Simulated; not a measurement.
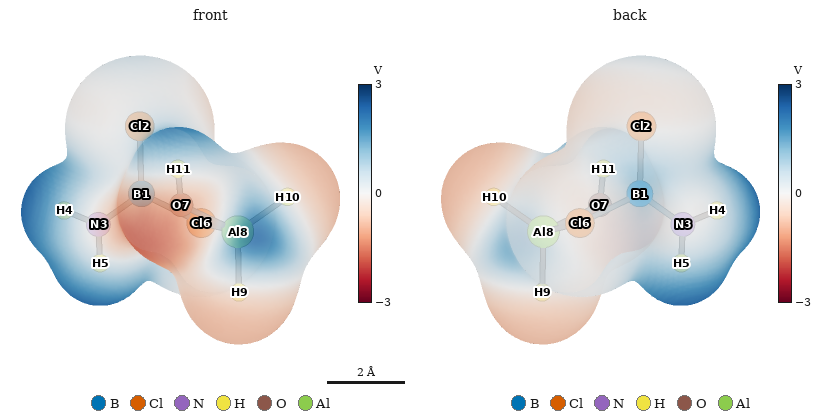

The picture shows: AlBCl$_{2}$H$_{5}$NO. The molecular electrostatic potential painted on the density surface at 0.002 e/bohr³, seen from the front and from behind; red is negative and blue positive.

Computed with an electronic-structure code, RKS B3LYP-D4/def2-SVP.

```xyz
11

B     0.0743   -0.2712    0.2023
Cl    0.4532   -0.5962    1.8967
N     1.0237   -0.2900   -0.7984
H     2.0139   -0.3703   -0.5976
H     0.8022   -0.0678   -1.7620
Cl   -1.6760   -0.0899   -0.2675
O    -0.0184    2.4664    0.7231
Al   -1.6929    2.5565    0.2845
H    -1.9523    3.0373   -1.1977
H    -2.7957    2.5715    1.4219
H     0.2706    2.3340    1.6314
```

**Which sites attract a positive test charge, and which a negative one?**

A positive charge is drawn to the negative regions and a negative charge to the positive ones. The most negative region (about −1.7 V) lies over O7, the most positive (about +2.3 V) over H4 and H5. O7 is a likely acceptor of a hydrogen bond.

Time and hardware: the B3LYP-D4/def2-SVP relaxation behind this (11 atoms in its input) took 24 s of wall time on 4 threads of Arm Neoverse V1, with a peak memory of 0.32 GiB. The host was shared, so the time is rough. The program was a development build.
